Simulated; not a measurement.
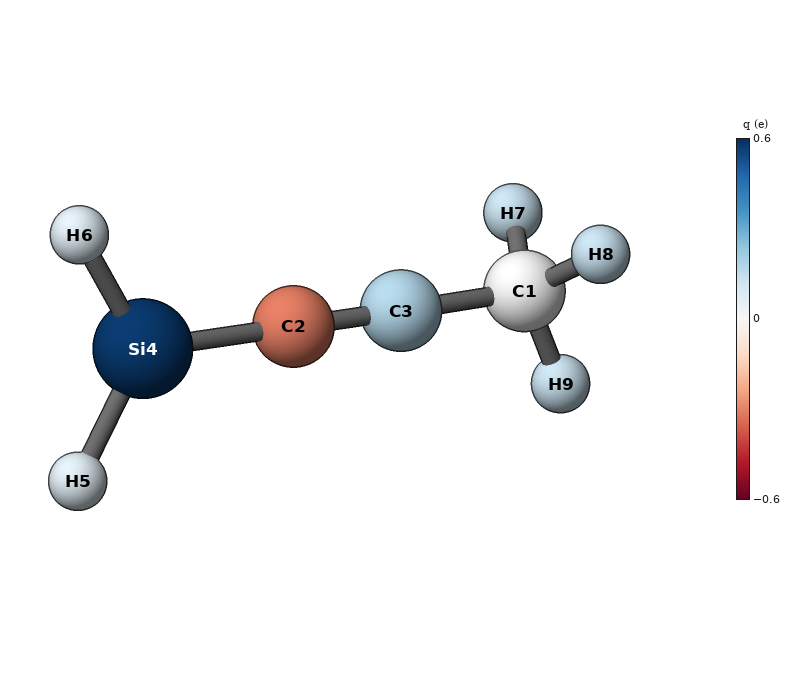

Atoms are coloured by their Mulliken charges. Charge +1, singlet. Computed geometry: PBE-D4/def2-SVP optimisation. No frequency run is at hand to confirm it as a minimum. Level of theory: RKS PBE-D4/def2-SVP.

Give the Mulliken charges atom by atom.

```tsv
atom	value (e)
C1	0.00
C2	−0.31
C3	0.18
Si4	0.57
H5	0.07
H6	0.07
H7	0.14
H8	0.14
H9	0.13
```

Mulliken values depend strongly on the basis set and can even reverse the polarity of a bond.

Time and hardware: the run behind this (9 atoms in its input) took 8 s of wall time on 2 threads of Arm Neoverse V2. The host was shared, and the program was a development build.
